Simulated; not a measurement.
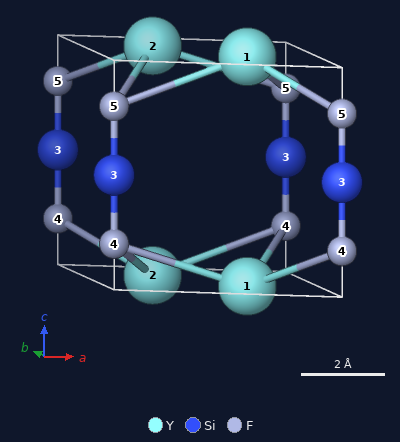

*The input geometry (ball-and-stick view of the cell of the calculation, seen slightly off an axis; atoms are numbered from 1 in the order of the input).*

Y$_{2}$SiF$_{2}$: geometry relaxation

Y$_{2}$SiF$_{2}$ (5 atoms in the cell), computed with DFT PBE, scalar-relativistic, plane waves, PAW, no spin polarisation.

The structure was made by a generator, so it may or may not be a known phase. Figures and captions count atoms from 1; the log counts them from 0 in places.

The program's output:
```
Engine: dft, aarch64-unknown-linux-gnu
Pseudopotentials: kind: paw
Pseudopotential: Y, paw, valence charge 11, recommended cutoff 420 eV (normal), Y.paw
Pseudopotential: Si, paw, valence charge 4, recommended cutoff 420 eV (normal), Si.paw
Pseudopotential: F, paw, valence charge 7, recommended cutoff 420 eV (normal), F.paw
Functional definition: PBE
  parameter kappa = 0.804
  parameter beta = 0.06672455060314922
  exchange = pbe_x(kappa = kappa, mu = beta*pi^2/3)
  correlation = pbe_c(beta = beta)
Crystal: 5 atoms, lattice volume = 161.577 Å³
Basis set: ecut = 420 eV, 3139 PW (Γ), exchange–correlation on 80×80×80 points (8 copies of the dense FFT grid, shifted against one another)
Bands: 25, of which v1, the nominal top of the filled ones, is band 20 counted from 1 (19 counted from 0)
Symmetry: 24 space group operations
Space group: P6/mmm (ITA 191), of the structure as read, at distance tolerance 5.4e-5 Å
k-points: 35 of 288
Non-local potential: Y, projectors of the file, l = 0: 3, l = 1: 2, l = 2: 2, l = 3: 1
Non-local potential: Si, projectors of the file, l = 0: 2, l = 1: 2, l = 2: 2
Non-local potential: F, projectors of the file, l = 0: 2, l = 1: 2, l = 2: 1
PAW form: soft (Blöchl's): semilocal exchange-correlation on the pseudo side does not see the compensation charge
PAW one-centre angular grid: Y, 590 points (default); XC on 64 Gauss nodes
PAW one-centre angular grid: Si, 110 points (default); XC on 64 Gauss nodes
PAW one-centre angular grid: F, 110 points (default); XC on 64 Gauss nodes
Initial density: superposition of atomic densities (neutral atoms: chi_scale 0, normalization atom), corrected by the library's trained network
Initial wavefunctions: pseudopotential atomic-orbital guess
Functional: x = pbe(κ = 0.804, μ = 0.2195149727645171), c = pbe(β = 0.06672455060314922)
SCF iter   1: F=—  HF=-9944.929770 eV  |F-HF|=—  |Δ(HF+E_count)|=         —  Δρ=7.77e-3  dr2=8.92e-2  ethr=1.77e-3  ⟨swp⟩=4.7  Hψ=3837  notcnv=0
preconditioner: auto → Kerker (q_TF=auto, 2.162 Å⁻¹)  [metal: Δε(μ)=0.014 eV  Ē_g=5.602 eV  σ=0.100 eV  W_gap=0.08  n_scr=20 (ndim 8)  ℏωp=13.1 eV  f_vac=0.000  D(μ)=8.78/eV (n_scr^D=82)]
SCF iter   2: F=—  HF=-9944.927036 eV  |F-HF|=—  |Δ(HF+E_count)|=   2.73e-3  Δρ=4.20e-3  dr2=3.40e-2  ethr=2.23e-4  ⟨swp⟩=2.0  Hψ=1602  notcnv=0  defer=4
SCF iter   3: F=—  HF=-9944.930330 eV  |F-HF|=—  |Δ(HF+E_count)|=   3.29e-3  Δρ=2.23e-3  dr2=1.77e-2  ethr=8.50e-5  ⟨swp⟩=1.6  Hψ=952  notcnv=0  defer=4
SCF iter   4: F=—  HF=-9944.931709 eV  |F-HF|=—  |Δ(HF+E_count)|=   1.38e-3  Δρ=8.67e-4  dr2=2.90e-3  ethr=4.43e-5  ⟨swp⟩=2.0  Hψ=1032  notcnv=0  defer=4
SCF iter   5: F=—  HF=-9944.931869 eV  |F-HF|=—  |Δ(HF+E_count)|=   1.60e-4  Δρ=3.29e-4  dr2=5.56e-4  ethr=7.25e-6  ⟨swp⟩=2.0  Hψ=988  notcnv=0  defer=4
SCF iter   6: F=—  HF=-9944.931890 eV  |F-HF|=—  |Δ(HF+E_count)|=   2.17e-5  Δρ=9.08e-5  dr2=3.29e-5  ethr=1.39e-6  ⟨swp⟩=2.0  Hψ=1021  notcnv=0  defer=4
SCF iter   7: F=—  HF=-9944.931506 eV  |F-HF|=—  |Δ(HF+E_count)|=   3.85e-4  Δρ=2.68e-5  dr2=1.95e-6  ethr=8.23e-8  ⟨swp⟩=2.0  Hψ=1221  notcnv=0  defer=5
SCF iter   8: F=-9944.931506 eV  HF=-9944.931506 eV  |F-HF|=3.98e-8  |Δ(HF+E_count)|=   6.36e-7  Δρ=6.24e-6  dr2=9.13e-8  ethr=2.50e-10  ⟨swp⟩=8.6  Hψ=5935  notcnv=0
SCF 1 converged in 8 iterations: F = -9944.931506 eV  dr2 = 9.13e-8
  greatest PAW one-centre occupation: 0.994 electrons in one spin orbital (limit 2), on the Y atom at site 1 (counted from 0), in its partial waves of l = 0
relax step   1: F+E_penalty+E_count = -9944.93150634 eV  Δ(F+E_penalty+E_count) = +0.000e0 eV  max|allowed force component| = 1.888e-3 eV/Å  Δτ_max = 0.0000 Å  P = +0.008 GPa  Ω = 161.577 Å³  (8 SCF iters, dr2 threshold 1.00e-7 eV, accepted)
Initial density: handed on by an earlier stage of this run
Initial wavefunctions: pseudopotential atomic-orbital guess (no wavefunctions were taken with the density)
iter 1 solved again at ethr=2.32e-7 eV; its pass at ethr=3.10e-3 eV (dr2=9.28e-5 eV) is discarded
SCF iter   1: F=—  HF=-9944.931895 eV  |F-HF|=—  |Δ(HF+E_count)|=         —  Δρ=1.35e-5  dr2=1.46e-7  ethr=2.32e-7  ⟨swp⟩=3.2  Hψ=6307  notcnv=0
preconditioner: auto → Kerker (q_TF=auto, 2.162 Å⁻¹)  [metal: Δε(μ)=0.008 eV  Ē_g=5.550 eV  σ=0.100 eV  W_gap=0.04  n_scr=20 (ndim 8)  ℏωp=13.1 eV  f_vac=0.000  D(μ)=8.71/eV (n_scr^D=70)]
SCF iter   2: F=—  HF=-9944.931506 eV  |F-HF|=—  |Δ(HF+E_count)|=   3.89e-4  Δρ=7.22e-6  dr2=9.71e-8  ethr=3.64e-10  ⟨swp⟩=3.0  Hψ=2036  notcnv=0
SCF iter   3: F=—  HF=-9944.931506 eV  |F-HF|=—  |Δ(HF+E_count)|=   6.57e-9  Δρ=3.47e-6  dr2=3.73e-8  ethr=2.43e-10  ⟨swp⟩=2.0  Hψ=1085  notcnv=0
SCF iter   4: F=—  HF=-9944.931506 eV  |F-HF|=—  |Δ(HF+E_count)|=   1.69e-8  Δρ=1.75e-6  dr2=1.23e-8  ethr=9.32e-11  ⟨swp⟩=2.0  Hψ=1208  notcnv=0
SCF iter   5: F=—  HF=-9944.931506 eV  |F-HF|=—  |Δ(HF+E_count)|=  7.99e-10  Δρ=1.94e-6  dr2=2.23e-9  ethr=3.06e-11  ⟨swp⟩=2.0  Hψ=1224  notcnv=0
SCF iter   6: F=—  HF=-9944.931506 eV  |F-HF|=—  |Δ(HF+E_count)|=   1.28e-9  Δρ=1.12e-6  dr2=7.77e-10  ethr=5.58e-12  ⟨swp⟩=1.9  Hψ=906  notcnv=0
SCF iter   7: F=-9944.931506 eV  HF=-9944.931506 eV  |F-HF|=3.64e-12  |Δ(HF+E_count)|=  6.98e-10  Δρ=7.33e-8  dr2=1.71e-11  ethr=1.00e-12  ⟨swp⟩=5.0  Hψ=4425  notcnv=0
SCF 2 converged in 7 iterations: F = -9944.931506 eV  dr2 = 1.71e-11
relax step   2: F+E_penalty+E_count = -9944.93150637 eV  Δ(F+E_penalty+E_count) = -2.390e-8 eV  max|allowed force component| = 1.859e-3 eV/Å  Δτ_max = 0.0000 Å  P = +0.008 GPa  Ω = 161.577 Å³  stress off target by 4.25e-2 GPa  SCF on the basis re-selected at this cell (its energy is not comparable with the rows above)  (7 SCF iters)
```

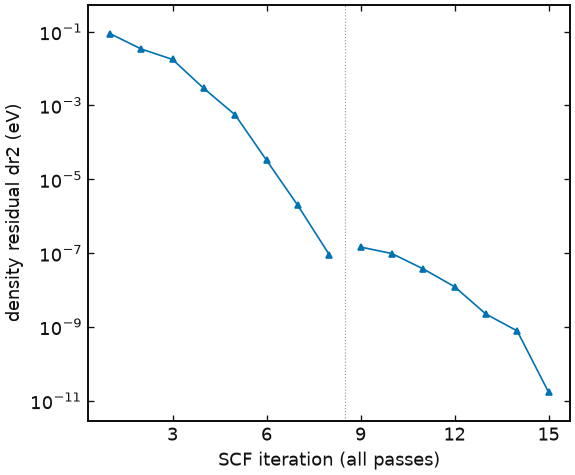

*Convergence of the self-consistent field: density residual dr2 against the SCF iteration. The dotted lines part the SCF passes of the relaxation: geometry steps, rejected trials and re-solves on a re-selected basis.*

The passes take 8 and 7 iterations.

```
basis re-selected at this cell: Δ(F+E_penalty+E_count) = -2.390e-8 eV, ΔP = +0.000 GPa vs the last step (what re-selecting the basis moved, of the pressure what is left beyond the Pulay correction that the steps carried, after the strain that the cell walked since its last selection, with what the two solves' SCF thresholds leave and, on support functions, any second-order correction that the steps lacked; it is no measure of the basis error at this ecutwfc). This SCF's stress stands 4.25e-2 GPa from its target on what of the cell is left free (relax.cell.stress_tol is 5.00e-2 GPa) and its largest allowed force component is 1.86e-3 eV/Å (relax.f_tol is 1.00e-2 eV/Å): within both
SCF converged after 7 iterations
Free energy (F): -9944.931506 eV
Harris-Foulkes:  -9944.931506 eV  (|F-HF|=3.64e-12)
Internal energy: -9944.887934 eV  (E = F + TS)
E sigma→0 (E₀):  -9944.909720 eV
Entropy (-TS):   -0.043572 eV (-8.714 meV/atom)
Fermi energy:    4.461404 eV
--- Per-component energies (eV) ---
  E_band       = -481.449294
  E_kinetic    = 1055.791295
  E_local      = -3518.478860  (includes V_loc(G=0)·N_el)
  E_nonlocal   = 272.869238
  E_hartree    = 1294.242076
  E_xc         = -554.302763
  E_vxc        = -639.767089  (∫ρ·V_xc dr)
  E_paw        = -6563.546687  (= ΣΔE_a)
  E_vpaw       = -240.352275  (= ΣTr[D̂ρ^β])
  E_aug_tail   = 0.004125  (compensation charges beyond the density's cutoff)
  E_ewald      = -1931.466359
  E_smearing   = -0.043572  (= −TS)
  E_closure    = 0.000000  (closes the sum)
  Σ components = -9944.931506   (vs F -9944.931506, Δ=0.00e0)
--- Forces (eV/Å), atoms counted from 1 ---
  atom   1  Y      0.00000000    -0.00000000     0.00000000
  atom   2  Y      0.00000000     0.00000000     0.00000000
  atom   3  Si     0.00000000     0.00000000     0.00000000
  atom   4  F      0.00000000     0.00000000     0.00185882
  atom   5  F      0.00000000     0.00000000    -0.00185882
  max |Σ_I F_I| component: 1.85e-17 eV/Å
--- Stress (GPa, compression-positive) ---
        0.033795       0.000000       0.000000
        0.000000       0.033795       0.000000
        0.000000       0.000000      -0.042471
  P = ⅓ Tr σ = 0.0084 GPa (0.084 kbar)
--- Band table (eV; the first three rows and the last of 35) ---
  k-point 0: bands = ["-39.4308", "-39.3551", "-21.2991", "-20.8118", "-19.5263", "-19.4732", "-19.4732", "-19.4392", "-19.1054", "-19.1054", "-5.5576", "-2.5892", "-2.5384", "-2.5384", "-1.7956", "-1.7956", "0.7047", "3.5140", "4.9255", "5.1058", "5.1058", "5.1116", "5.1116", "5.4528", "5.4528"]
  k-point 1: bands = ["-39.4308", "-39.3551", "-21.2855", "-20.8274", "-19.5265", "-19.4731", "-19.4731", "-19.4394", "-19.1054", "-19.1054", "-5.4723", "-2.7632", "-2.5149", "-2.5149", "-1.8260", "-1.8260", "0.8435", "3.4205", "5.0033", "5.0057", "5.0057", "5.1738", "5.1738", "5.4549", "5.4549"]
  k-point 2: bands = ["-39.4308", "-39.3551", "-21.2480", "-20.8696", "-19.5270", "-19.4731", "-19.4731", "-19.4397", "-19.1054", "-19.1054", "-5.2227", "-3.2009", "-2.4481", "-2.4481", "-1.9091", "-1.9091", "1.1965", "3.1443", "4.8873", "4.8873", "5.2074", "5.2074", "5.2083", "5.4608", "5.4608"]
  k-point 34: bands = ["-39.3931", "-39.3931", "-21.1771", "-20.9498", "-19.5110", "-19.4851", "-19.4851", "-19.2913", "-19.2913", "-19.0588", "-4.3360", "-4.2845", "-2.2973", "-2.2973", "-2.1308", "-2.1308", "2.4558", "3.9184", "3.9184", "4.1173", "4.1173", "4.1790", "4.9854", "6.0789", "6.0789"]
--- Relaxed structure (1 steps of the walk, 1 accepted, 1 SCFs on fresh bases) ---
  F+E_penalty+E_count = -9944.93150637 eV   max|allowed force component| = 1.859e-3 eV/Å   (the final SCF, on the basis selected at the relaxed cell)
  cell:  # Å, volume = 161.5772 Å³
    - [5.767935628622537, 0.0, 0.0]
    - [-2.8839678143112684, 4.995178781780482, 0.0]
    - [0.0, 0.0, 5.6080092509]
  atoms:
    - { symbol: Y, position: [0.6666666666666667, 0.33333333333333337, 0.0] }
    - { symbol: Y, position: [0.3333333333333333, 0.6666666666666667, 0.0] }
    - { symbol: Si, position: [0.0, 0.0, 0.5] }
    - { symbol: F, position: [0.0, 0.0, 0.20038990760000003] }
    - { symbol: F, position: [0.0, 0.0, 0.7996100924] }
```

Trajectory as extended XYZ (Å, eV, eV/Å), 2 frames, from step=1 to step=2:
```
5
Lattice="5.7679 0.0000 0.0000 -2.8840 4.9952 0.0000 0.0000 0.0000 5.6080" Properties=species:S:1:pos:R:3:forces:R:3 step=1 energy=-9944.93151 pressure_GPa=0.01
Y     2.8840    1.6651    0.0000    0.0000   0.0000   0.0000
Y     0.0000    3.3301    0.0000    0.0000   0.0000   0.0000
Si    0.0000    0.0000    2.8040    0.0000   0.0000   0.0000
F     0.0000    0.0000    1.1238    0.0000   0.0000   0.0019
F     0.0000    0.0000    4.4842    0.0000   0.0000  -0.0019
5
Lattice="5.7679 0.0000 0.0000 -2.8840 4.9952 0.0000 0.0000 0.0000 5.6080" Properties=species:S:1:pos:R:3:forces:R:3 step=2 energy=-9944.93151 pressure_GPa=0.01
Y     2.8840    1.6651    0.0000    0.0000   0.0000   0.0000
Y     0.0000    3.3301    0.0000    0.0000   0.0000   0.0000
Si    0.0000    0.0000    2.8040    0.0000   0.0000   0.0000
F     0.0000    0.0000    1.1238    0.0000   0.0000   0.0019
F     0.0000    0.0000    4.4842    0.0000   0.0000  -0.0019
```

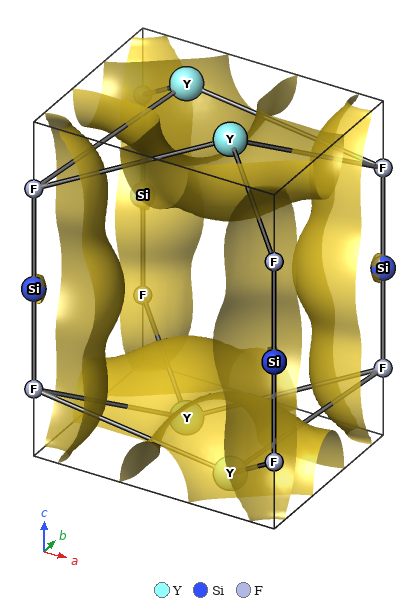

*Isosurface of the valence electron density at 0.1 e/Å³ (yellow), seen slightly off an axis. Sticks mark near contacts. The outline is the cell set on symmetry axes.*

At this value the density is joined into sheets; it holds about 90 % of the electrons treated as valence (semicore included). It is pinched off along the Y–F (3.51 Å) contacts. On the grid the lowest density along these lines, outside the cores, is 0.77 e/Å³ (Si–F, 1.68 Å) and 0.04 e/Å³ (Y–F, 3.51 Å). In a PAW calculation such maps are meaningful between the atoms, not at the nuclei.

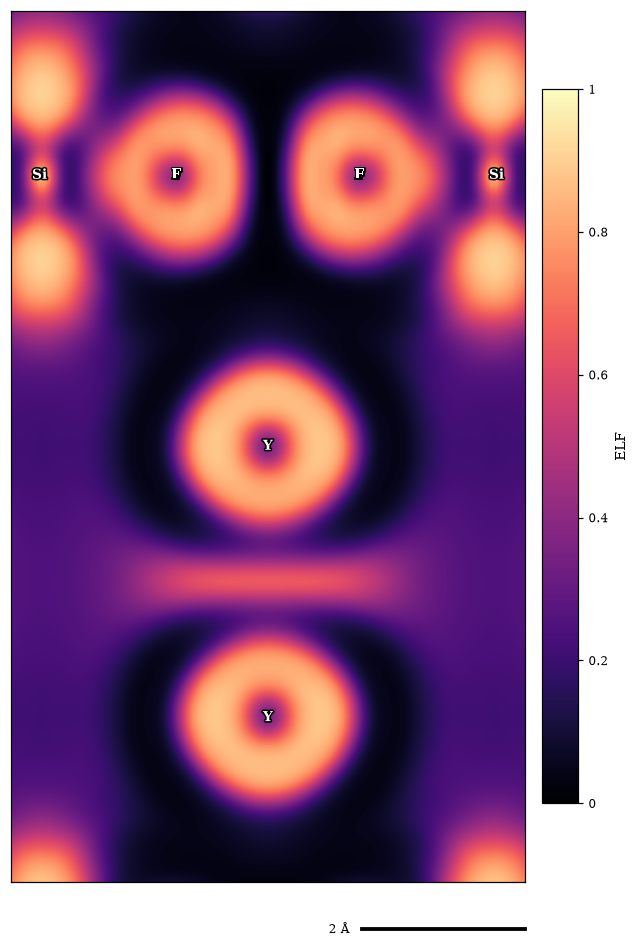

*ELF on the (110) plane of the conventional cell.*

Atoms in the plane: Y, Si and F. Si–F (1.68 Å): the ELF peaks at about 0.80 between the atoms (a polar covalent bond). The strong features right at Y lie inside the PAW spheres (semicore, d or f shells) and say nothing about bonding.

This output came from the following input.

Input:
```yaml
crystal:
  lattice:
    - [5.7679356286, 0.0, 0.0]
    - [-2.8839678143, 4.9951787818, 0.0]
    - [0.0, 0.0, 5.6080092509]
  atoms:
    - { symbol: "Y", position: [0.6666666667, 0.3333333333, 0.0] }
    - { symbol: "Y", position: [0.3333333333, 0.6666666667, 0.0] }
    - { symbol: Si, position: [0.0, 0.0, 0.5] }
    - { symbol: F, position: [0.0, 0.0, 0.2003899076] }
    - { symbol: F, position: [0.0, 0.0, 0.7996100924] }
basis:
  ecutwfc: 420
kpoints:
  mp_grid: { grid: [6, 6, 8] }
hamiltonian:
  xc: pbe
scf:
  occupations: { method: gaussian, width: 0.1 }
output:
  forces: true
  stress: true
  eigenvalues: true
  write_density: true
  write_potential: true
  elf: true
  volumetric_format: npy
relax:
  adjacent_minimum: "off"
  f_tol: 0.01
  max_steps: 80
  cell: { stress_tol: 0.05 }
```

Command:
```bash
dft run input.yaml --threads 1 --pin off --max-ram 2560MiB --backend cpu --events-out ev --progress --plain --runs-dir out
```

Results in brief:

| quantity | value |
| --- | --- |
| outcome | converged |
| space group (tolerance 0.01 Å) | P6/mmm (191) |
| electrons treated | 40 |
| free energy | −9944.9315 eV |
| Fermi energy | 4.461 eV |
| gap on the k-point mesh | none (metallic) |
| pressure | 0.01 GPa |
| final volume | 161.58 Å³ |
| largest force (length of the vector) at the end | 0.002 eV/Å |
| final cell | a = 5.768 Å, b = 5.768 Å, c = 5.608 Å, α = 90.00°, β = 90.00°, γ = 120.00° |
| hardware | 1 thread of Arm Neoverse N1, 24 GiB of memory available, shared host |
| wall time | 33 s |
| peak memory | 0.45 GiB |
